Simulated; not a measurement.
C2FSi: molecular dynamics (part 1 of 3)

- system: C2FSi, multiplicity 2
- method: UKS CAM-B3LYP-D4/6-31G

It belongs to a series of runs on one base structure; here: dynamics from the start. Figures and captions count atoms from 1; the log counts them from 0 in places.

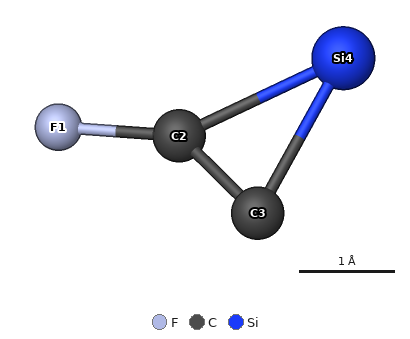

*The structure as given in the input (ball-and-stick view, seen at a tilt; atoms are numbered from 1 in the order of the input).*

Input file:
```yaml
crystal:
  periodic: [false, false, false]
  atoms:
    - { symbol: F, position_ang: [0.057408, 0.087851, 1.680144] }
    - { symbol: C, position_ang: [-0.003723, -0.019444, 0.334246] }
    - { symbol: C, position_ang: [-0.35191, -0.854551, -0.63222] }
    - { symbol: Si, position_ang: [0.298225, 0.786144, -1.382169] }
magnetization:
  spin_polarized: true
  initial_magnetization: 1
basis:
  gaussian: { orbitals: "6-31G" }
hamiltonian:
  xc: cam_b3lyp
  dispersion: d4
md:
  timestep: 1.0
  n_steps: 100
  ensemble: nvt_langevin
  temperature: 300.0
  initial_velocities: maxwell_boltzmann
  seed: 798753
  friction: 0.001
```

Machine: 1 thread of Arm Neoverse V1, 24 GiB of memory available, shared host.

Run as:
```bash
dft run input.yaml --threads 1 --pin off --max-ram 2048MiB --backend cpu --events-out ev --progress --plain --runs-dir out
```

Output:
```
Engine: dft, aarch64-unknown-linux-gnu
Functional definition: CAM-B3LYP
  parameter alpha = 0.19
  parameter beta = 0.46
  parameter omega = 0.33/bohr
  parameter ac = 0.81
  exchange = (1 - alpha - beta)*b88_x + beta*b88_x_sr(omega) + alpha*exact_x + beta*exact_x_lr(omega)
  correlation = (1 - ac)*vwn5_c + ac*lyp_c
508 factors; integrals over basis functions are off by at most 1.6e-4 eV
200 factors; integrals over basis functions are off by at most 1.2e-6 eV
mean field evaluation 1: about -12656.1889 eV, gradient 2.2e1 eV
mean field evaluation 2: about -12653.9201 eV, gradient 2.9e1 eV
mean field evaluation 4: about -12659.0502 eV, gradient 2.0e0 eV
mean field evaluation 8: about -12659.0750 eV, gradient 1.7e-1 eV
mean field evaluation 16: about -12659.0756 eV, gradient 9.8e-5 eV
mean field -12659.07559725 eV, -465.2124475693 hartree, gradient 4.1e-5 eV, S^2 0.756912; 0 other end points of the search recorded, 0 dependent functions left out
the calculation of the forces begins
reference -12659.07568099 eV, -465.2124506467 hartree; 18, 17 occupied and 22, 23 virtual orbitals, 508 factors
md step     0: t =     0.00 fs  T =   225.0 K  F+E_penalty+E_count = -12659.14950322 eV  E_kin = 0.116334 eV  (31 SCF iters)
these checks for a lower state are left out or cut short: starts, cluster_reference, orbital_swaps, neighbouring_geometries, increment
508 factors; integrals over basis functions are off by at most 1.6e-4 eV
200 factors; integrals over basis functions are off by at most 1.2e-6 eV
mean field -12659.07396657 eV, -465.2123876430 hartree, gradient 4.9e-5 eV, S^2 0.756760; 0 other end points of the search recorded, 0 dependent functions left out
the calculation of the forces begins
reference -12659.07405028 eV, -465.2123907194 hartree; 18, 17 occupied and 22, 23 virtual orbitals, 508 factors
md step     1: t =     1.00 fs  T =   238.5 K  F+E_penalty+E_count = -12659.14789254 eV  E_kin = 0.123315 eV  (34 SCF iters)
[... from here on the SCF iterations and repeated set-up lines of each step are left out, up to the last step ...]
md step     2: t =     2.00 fs  T =   224.5 K  F+E_penalty+E_count = -12659.14337378 eV  E_kin = 0.116090 eV  (32 SCF iters)
md step     3: t =     3.00 fs  T =   203.9 K  F+E_penalty+E_count = -12659.13668342 eV  E_kin = 0.105440 eV  (34 SCF iters)
md step     4: t =     4.00 fs  T =   193.9 K  F+E_penalty+E_count = -12659.12898631 eV  E_kin = 0.100260 eV  (34 SCF iters)
md step     5: t =     5.00 fs  T =   178.4 K  F+E_penalty+E_count = -12659.12226174 eV  E_kin = 0.092227 eV  (33 SCF iters)
md step     6: t =     6.00 fs  T =   172.6 K  F+E_penalty+E_count = -12659.11721101 eV  E_kin = 0.089233 eV  (34 SCF iters)
md step     7: t =     7.00 fs  T =   165.2 K  F+E_penalty+E_count = -12659.11362830 eV  E_kin = 0.085391 eV  (33 SCF iters)
md step     8: t =     8.00 fs  T =   162.1 K  F+E_penalty+E_count = -12659.11065376 eV  E_kin = 0.083822 eV  (33 SCF iters)
md step     9: t =     9.00 fs  T =   153.4 K  F+E_penalty+E_count = -12659.10715375 eV  E_kin = 0.079299 eV  (33 SCF iters)
md step    10: t =    10.00 fs  T =   141.4 K  F+E_penalty+E_count = -12659.10333321 eV  E_kin = 0.073122 eV  (33 SCF iters)
md step    11: t =    11.00 fs  T =   141.9 K  F+E_penalty+E_count = -12659.09978438 eV  E_kin = 0.073346 eV  (33 SCF iters)
md step    12: t =    12.00 fs  T =   128.3 K  F+E_penalty+E_count = -12659.09670472 eV  E_kin = 0.066356 eV  (30 SCF iters)
md step    13: t =    13.00 fs  T =   122.3 K  F+E_penalty+E_count = -12659.09487255 eV  E_kin = 0.063250 eV  (30 SCF iters)
md step    14: t =    14.00 fs  T =   121.6 K  F+E_penalty+E_count = -12659.09517087 eV  E_kin = 0.062877 eV  (30 SCF iters)
md step    15: t =    15.00 fs  T =   130.0 K  F+E_penalty+E_count = -12659.09763102 eV  E_kin = 0.067215 eV  (30 SCF iters)
md step    16: t =    16.00 fs  T =   142.2 K  F+E_penalty+E_count = -12659.10191970 eV  E_kin = 0.073521 eV  (31 SCF iters)
md step    17: t =    17.00 fs  T =   151.1 K  F+E_penalty+E_count = -12659.10752069 eV  E_kin = 0.078124 eV  (34 SCF iters)
md step    18: t =    18.00 fs  T =   166.3 K  F+E_penalty+E_count = -12659.11320195 eV  E_kin = 0.085995 eV  (34 SCF iters)
md step    19: t =    19.00 fs  T =   177.2 K  F+E_penalty+E_count = -12659.11800053 eV  E_kin = 0.091637 eV  (32 SCF iters)
md step    20: t =    20.00 fs  T =   184.8 K  F+E_penalty+E_count = -12659.12129439 eV  E_kin = 0.095570 eV  (34 SCF iters)
md step    21: t =    21.00 fs  T =   179.0 K  F+E_penalty+E_count = -12659.12272927 eV  E_kin = 0.092539 eV  (34 SCF iters)
md step    22: t =    22.00 fs  T =   172.9 K  F+E_penalty+E_count = -12659.12274271 eV  E_kin = 0.089420 eV  (34 SCF iters)
md step    23: t =    23.00 fs  T =   169.9 K  F+E_penalty+E_count = -12659.12209097 eV  E_kin = 0.087834 eV  (34 SCF iters)
md step    24: t =    24.00 fs  T =   165.8 K  F+E_penalty+E_count = -12659.12108179 eV  E_kin = 0.085713 eV  (30 SCF iters)
md step    25: t =    25.00 fs  T =   162.6 K  F+E_penalty+E_count = -12659.12002651 eV  E_kin = 0.084058 eV  (30 SCF iters)
md step    26: t =    26.00 fs  T =   161.4 K  F+E_penalty+E_count = -12659.11921028 eV  E_kin = 0.083435 eV  (30 SCF iters)
md step    27: t =    27.00 fs  T =   168.7 K  F+E_penalty+E_count = -12659.11821934 eV  E_kin = 0.087229 eV  (30 SCF iters)
md step    28: t =    28.00 fs  T =   173.7 K  F+E_penalty+E_count = -12659.11643342 eV  E_kin = 0.089810 eV  (34 SCF iters)
md step    29: t =    29.00 fs  T =   159.5 K  F+E_penalty+E_count = -12659.11348821 eV  E_kin = 0.082484 eV  (35 SCF iters)
md step    30: t =    30.00 fs  T =   139.4 K  F+E_penalty+E_count = -12659.10912677 eV  E_kin = 0.072094 eV  (34 SCF iters)
md step    31: t =    31.00 fs  T =   128.9 K  F+E_penalty+E_count = -12659.10368988 eV  E_kin = 0.066659 eV  (35 SCF iters)
md step    32: t =    32.00 fs  T =   118.1 K  F+E_penalty+E_count = -12659.09771779 eV  E_kin = 0.061081 eV  (34 SCF iters)
md step    33: t =    33.00 fs  T =   111.2 K  F+E_penalty+E_count = -12659.09177637 eV  E_kin = 0.057514 eV  (35 SCF iters)
md step    34: t =    34.00 fs  T =   105.0 K  F+E_penalty+E_count = -12659.08648214 eV  E_kin = 0.054266 eV  (30 SCF iters)
md step    35: t =    35.00 fs  T =    96.3 K  F+E_penalty+E_count = -12659.08267490 eV  E_kin = 0.049770 eV  (29 SCF iters)
md step    36: t =    36.00 fs  T =    93.0 K  F+E_penalty+E_count = -12659.08060569 eV  E_kin = 0.048093 eV  (30 SCF iters)
md step    37: t =    37.00 fs  T =    92.9 K  F+E_penalty+E_count = -12659.08040441 eV  E_kin = 0.048010 eV  (31 SCF iters)
md step    38: t =    38.00 fs  T =    85.9 K  F+E_penalty+E_count = -12659.08140526 eV  E_kin = 0.044415 eV  (31 SCF iters)
md step    39: t =    39.00 fs  T =    84.8 K  F+E_penalty+E_count = -12659.08234389 eV  E_kin = 0.043826 eV  (32 SCF iters)
md step    40: t =    40.00 fs  T =    87.1 K  F+E_penalty+E_count = -12659.08308791 eV  E_kin = 0.045042 eV  (30 SCF iters)
md step    41: t =    41.00 fs  T =    85.9 K  F+E_penalty+E_count = -12659.08427390 eV  E_kin = 0.044389 eV  (30 SCF iters)
md step    42: t =    42.00 fs  T =    91.0 K  F+E_penalty+E_count = -12659.08637411 eV  E_kin = 0.047058 eV  (30 SCF iters)
md step    43: t =    43.00 fs  T =   100.1 K  F+E_penalty+E_count = -12659.08970687 eV  E_kin = 0.051750 eV  (29 SCF iters)
md step    44: t =    44.00 fs  T =   114.3 K  F+E_penalty+E_count = -12659.09442385 eV  E_kin = 0.059101 eV  (29 SCF iters)
md step    45: t =    45.00 fs  T =   128.0 K  F+E_penalty+E_count = -12659.10076170 eV  E_kin = 0.066179 eV  (31 SCF iters)
md step    46: t =    46.00 fs  T =   142.1 K  F+E_penalty+E_count = -12659.10861017 eV  E_kin = 0.073460 eV  (31 SCF iters)
md step    47: t =    47.00 fs  T =   162.3 K  F+E_penalty+E_count = -12659.11681884 eV  E_kin = 0.083938 eV  (30 SCF iters)
md step    48: t =    48.00 fs  T =   172.2 K  F+E_penalty+E_count = -12659.12413918 eV  E_kin = 0.089056 eV  (30 SCF iters)
md step    49: t =    49.00 fs  T =   188.7 K  F+E_penalty+E_count = -12659.13008777 eV  E_kin = 0.097566 eV  (31 SCF iters)
md step    50: t =    50.00 fs  T =   207.2 K  F+E_penalty+E_count = -12659.13446136 eV  E_kin = 0.107128 eV  (31 SCF iters)
md step    51: t =    51.00 fs  T =   221.6 K  F+E_penalty+E_count = -12659.13701253 eV  E_kin = 0.114569 eV  (33 SCF iters)
md step    52: t =    52.00 fs  T =   237.5 K  F+E_penalty+E_count = -12659.13787414 eV  E_kin = 0.122814 eV  (33 SCF iters)
md step    53: t =    53.00 fs  T =   234.4 K  F+E_penalty+E_count = -12659.13751114 eV  E_kin = 0.121204 eV  (30 SCF iters)
md step    54: t =    54.00 fs  T =   236.2 K  F+E_penalty+E_count = -12659.13618126 eV  E_kin = 0.122133 eV  (30 SCF iters)
md step    55: t =    55.00 fs  T =   225.5 K  F+E_penalty+E_count = -12659.13398629 eV  E_kin = 0.116595 eV  (30 SCF iters)
md step    56: t =    56.00 fs  T =   221.7 K  F+E_penalty+E_count = -12659.13111474 eV  E_kin = 0.114627 eV  (30 SCF iters)
md step    57: t =    57.00 fs  T =   211.5 K  F+E_penalty+E_count = -12659.12747735 eV  E_kin = 0.109365 eV  (33 SCF iters)
md step    58: t =    58.00 fs  T =   196.0 K  F+E_penalty+E_count = -12659.12329569 eV  E_kin = 0.101346 eV  (33 SCF iters)
md step    59: t =    59.00 fs  T =   193.2 K  F+E_penalty+E_count = -12659.11902049 eV  E_kin = 0.099898 eV  (34 SCF iters)
md step    60: t =    60.00 fs  T =   177.0 K  F+E_penalty+E_count = -12659.11468624 eV  E_kin = 0.091537 eV  (32 SCF iters)
md step    61: t =    61.00 fs  T =   169.4 K  F+E_penalty+E_count = -12659.11057049 eV  E_kin = 0.087595 eV  (30 SCF iters)
md step    62: t =    62.00 fs  T =   149.0 K  F+E_penalty+E_count = -12659.10732338 eV  E_kin = 0.077016 eV  (29 SCF iters)
md step    63: t =    63.00 fs  T =   140.8 K  F+E_penalty+E_count = -12659.10567707 eV  E_kin = 0.072791 eV  (30 SCF iters)
md step    64: t =    64.00 fs  T =   145.0 K  F+E_penalty+E_count = -12659.10616285 eV  E_kin = 0.074984 eV  (30 SCF iters)
md step    65: t =    65.00 fs  T =   148.4 K  F+E_penalty+E_count = -12659.10853358 eV  E_kin = 0.076717 eV  (34 SCF iters)
md step    66: t =    66.00 fs  T =   155.0 K  F+E_penalty+E_count = -12659.11192531 eV  E_kin = 0.080141 eV  (34 SCF iters)
md step    67: t =    67.00 fs  T =   158.1 K  F+E_penalty+E_count = -12659.11514192 eV  E_kin = 0.081718 eV  (34 SCF iters)
md step    68: t =    68.00 fs  T =   163.0 K  F+E_penalty+E_count = -12659.11754589 eV  E_kin = 0.084282 eV  (34 SCF iters)
md step    69: t =    69.00 fs  T =   160.0 K  F+E_penalty+E_count = -12659.11869909 eV  E_kin = 0.082713 eV  (34 SCF iters)
md step    70: t =    70.00 fs  T =   160.6 K  F+E_penalty+E_count = -12659.11870382 eV  E_kin = 0.083044 eV  (34 SCF iters)
md step    71: t =    71.00 fs  T =   150.2 K  F+E_penalty+E_count = -12659.11825948 eV  E_kin = 0.077671 eV  (34 SCF iters)
md step    72: t =    72.00 fs  T =   157.3 K  F+E_penalty+E_count = -12659.11806576 eV  E_kin = 0.081335 eV  (34 SCF iters)
md step    73: t =    73.00 fs  T =   172.0 K  F+E_penalty+E_count = -12659.11828230 eV  E_kin = 0.088946 eV  (34 SCF iters)
md step    74: t =    74.00 fs  T =   170.5 K  F+E_penalty+E_count = -12659.11895309 eV  E_kin = 0.088177 eV  (34 SCF iters)
md step    75: t =    75.00 fs  T =   165.2 K  F+E_penalty+E_count = -12659.12008254 eV  E_kin = 0.085441 eV  (34 SCF iters)
md step    76: t =    76.00 fs  T =   180.0 K  F+E_penalty+E_count = -12659.12095037 eV  E_kin = 0.093086 eV  (33 SCF iters)
md step    77: t =    77.00 fs  T =   184.4 K  F+E_penalty+E_count = -12659.12068280 eV  E_kin = 0.095347 eV  (33 SCF iters)
md step    78: t =    78.00 fs  T =   178.6 K  F+E_penalty+E_count = -12659.11906628 eV  E_kin = 0.092353 eV  (35 SCF iters)
md step    79: t =    79.00 fs  T =   174.4 K  F+E_penalty+E_count = -12659.11674029 eV  E_kin = 0.090148 eV  (34 SCF iters)
md step    80: t =    80.00 fs  T =   173.5 K  F+E_penalty+E_count = -12659.11433323 eV  E_kin = 0.089687 eV  (32 SCF iters)
md step    81: t =    81.00 fs  T =   170.8 K  F+E_penalty+E_count = -12659.11207094 eV  E_kin = 0.088310 eV  (34 SCF iters)
md step    82: t =    82.00 fs  T =   164.7 K  F+E_penalty+E_count = -12659.11006768 eV  E_kin = 0.085152 eV  (34 SCF iters)
md step    83: t =    83.00 fs  T =   163.2 K  F+E_penalty+E_count = -12659.10785454 eV  E_kin = 0.084365 eV  (30 SCF iters)
md step    84: t =    84.00 fs  T =   157.0 K  F+E_penalty+E_count = -12659.10507998 eV  E_kin = 0.081154 eV  (29 SCF iters)
md step    85: t =    85.00 fs  T =   145.0 K  F+E_penalty+E_count = -12659.10154516 eV  E_kin = 0.074952 eV  (31 SCF iters)
md step    86: t =    86.00 fs  T =   137.1 K  F+E_penalty+E_count = -12659.09711740 eV  E_kin = 0.070879 eV  (31 SCF iters)
md step    87: t =    87.00 fs  T =   135.0 K  F+E_penalty+E_count = -12659.09189831 eV  E_kin = 0.069809 eV  (30 SCF iters)
md step    88: t =    88.00 fs  T =   120.4 K  F+E_penalty+E_count = -12659.08677326 eV  E_kin = 0.062255 eV  (30 SCF iters)
md step    89: t =    89.00 fs  T =   108.2 K  F+E_penalty+E_count = -12659.08263959 eV  E_kin = 0.055950 eV  (30 SCF iters)
md step    90: t =    90.00 fs  T =   106.7 K  F+E_penalty+E_count = -12659.08034611 eV  E_kin = 0.055172 eV  (30 SCF iters)
md step    91: t =    91.00 fs  T =   110.4 K  F+E_penalty+E_count = -12659.08046042 eV  E_kin = 0.057070 eV  (31 SCF iters)
md step    92: t =    92.00 fs  T =   117.8 K  F+E_penalty+E_count = -12659.08272826 eV  E_kin = 0.060930 eV  (30 SCF iters)
md step    93: t =    93.00 fs  T =   124.6 K  F+E_penalty+E_count = -12659.08689929 eV  E_kin = 0.064424 eV  (30 SCF iters)
md step    94: t =    94.00 fs  T =   130.3 K  F+E_penalty+E_count = -12659.09278274 eV  E_kin = 0.067386 eV  (30 SCF iters)
md step    95: t =    95.00 fs  T =   146.8 K  F+E_penalty+E_count = -12659.09945924 eV  E_kin = 0.075886 eV  (35 SCF iters)
md step    96: t =    96.00 fs  T =   158.4 K  F+E_penalty+E_count = -12659.10583687 eV  E_kin = 0.081874 eV  (34 SCF iters)
md step    97: t =    97.00 fs  T =   171.5 K  F+E_penalty+E_count = -12659.11125906 eV  E_kin = 0.088667 eV  (35 SCF iters)
md step    98: t =    98.00 fs  T =   181.9 K  F+E_penalty+E_count = -12659.11551853 eV  E_kin = 0.094058 eV  (34 SCF iters)
md step    99: t =    99.00 fs  T =   190.3 K  F+E_penalty+E_count = -12659.11870590 eV  E_kin = 0.098413 eV  (33 SCF iters)
these checks for a lower state are left out or cut short: starts, cluster_reference, orbital_swaps, neighbouring_geometries, increment
508 factors; integrals over basis functions are off by at most 1.5e-4 eV
200 factors; integrals over basis functions are off by at most 1.3e-6 eV
mean field evaluation 640: about -12659.0481 eV, gradient 3.0e-1 eV
mean field -12659.04744023 eV, -465.2114128178 hartree, gradient 5.1e-5 eV, S^2 0.757630; 0 other end points of the search recorded, 0 dependent functions left out
the calculation of the forces begins
reference -12659.04752473 eV, -465.2114159233 hartree; 18, 17 occupied and 22, 23 virtual orbitals, 508 factors
508 factors; integrals over basis functions are off by at most 1.5e-4 eV
200 factors; integrals over basis functions are off by at most 1.3e-6 eV
mean field -12659.04744023 eV, -465.2114128178 hartree, gradient 5.1e-5 eV, S^2 0.757630; 1 other end points of the search recorded, 0 dependent functions left out
the calculation of the forces begins
reference -12659.04752473 eV, -465.2114159233 hartree; 18, 17 occupied and 22, 23 virtual orbitals, 508 factors
md step   100: t =   100.00 fs  T =   194.6 K  F+E_penalty+E_count = -12659.12141669 eV  E_kin = 0.100638 eV  (34 SCF iters)
```

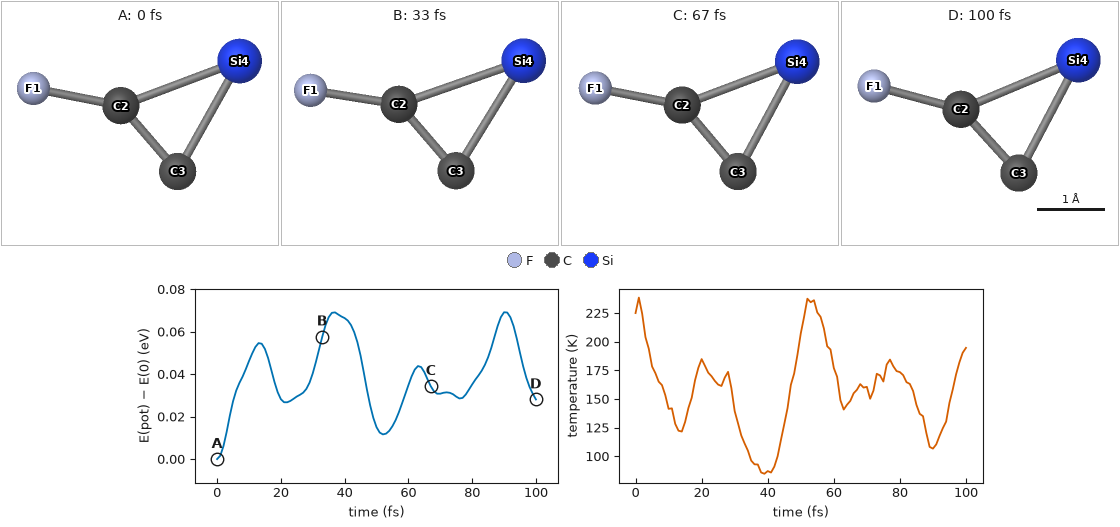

*Frames of the molecular dynamics (ball-and-stick, seen on its broad side) above the curves, on which the letters mark them.*

The trajectory kept here has 101 frames over 100 fs. The temperature starts at 225 K, ranges from 85 to 239 K and averages 168 K over the second half. The potential energy ends 0.028 eV above its first value. After an unweighted best fit of the last frame on the first, the root-mean-square displacement is 0.04 Å.

```
Total energy: -12659.12150120 eV, -465.2141345083 hartree
Atom 0 at     0.303015     0.456336     1.591877 Å, force    -0.092591    -0.468320    -0.346949 eV/Å
Atom 1 at     0.100342     0.003769     0.322077 Å, force     0.175165     1.016951     0.329216 eV/Å
Atom 2 at    -0.207605    -1.008906    -0.454848 Å, force    -0.077437    -0.382140    -0.096423 eV/Å
Atom 3 at     0.035861     0.591042    -1.512551 Å, force    -0.005137    -0.166490     0.114156 eV/Å
Dipole moment:     0.013683     0.173061    -0.240859 e Å
```

Trajectory as extended XYZ (Å, eV, eV/Å), 101 frames, from step=0 to step=100:
```
4
Properties=species:S:1:pos:R:3:forces:R:3 step=0 time_fs=0.0 energy=-12659.14950 temperature=225.0
F     0.0574    0.0879    1.6801    0.0001   0.0024   0.0021
C    -0.0037   -0.0194    0.3342   -0.0009  -0.0069   0.0004
C    -0.3519   -0.8546   -0.6322    0.0018   0.0059  -0.0011
Si    0.2982    0.7861   -1.3822   -0.0010  -0.0015  -0.0014
4
Properties=species:S:1:pos:R:3:forces:R:3 step=1 time_fs=1.0 energy=-12659.14789 temperature=238.5
F     0.0586    0.0897    1.6792    0.0092   0.0195   0.0266
C    -0.0011   -0.0159    0.3335    0.0586   0.1423   0.2718
C    -0.3478   -0.8489   -0.6276   -0.1177  -0.2886  -0.1968
Si    0.2947    0.7809   -1.3832    0.0499   0.1268  -0.1015
4
Properties=species:S:1:pos:R:3:forces:R:3 step=2 time_fs=2.0 energy=-12659.14337 temperature=224.5
F     0.0601    0.0913    1.6782    0.0187   0.0384   0.0683
C     0.0016   -0.0122    0.3332    0.1117   0.2744   0.5016
C    -0.3438   -0.8433   -0.6232   -0.2313  -0.5699  -0.3688
Si    0.2914    0.7756   -1.3844    0.1009   0.2571  -0.2011
4
Properties=species:S:1:pos:R:3:forces:R:3 step=3 time_fs=3.0 energy=-12659.13668 temperature=203.9
F     0.0617    0.0927    1.6772    0.0290   0.0585   0.1205
C     0.0045   -0.0083    0.3332    0.1564   0.3878   0.6913
C    -0.3399   -0.8380   -0.6190   -0.3350  -0.8290  -0.5161
Si    0.2882    0.7706   -1.3857    0.1496   0.3828  -0.2956
4
Properties=species:S:1:pos:R:3:forces:R:3 step=4 time_fs=4.0 energy=-12659.12899 temperature=193.9
F     0.0631    0.0941    1.6762    0.0401   0.0797   0.1840
C     0.0075   -0.0042    0.3334    0.1852   0.4646   0.8211
C    -0.3363   -0.8333   -0.6153   -0.4205  -1.0453  -0.6207
Si    0.2850    0.7658   -1.3871    0.1952   0.5010  -0.3843
```

Run time: the CAM-B3LYP-D4/6-31G dynamics run behind this (4 atoms in its input) took 3.5 min on one thread of Arm Neoverse V1. The machine was shared with other jobs. The program was a development build.
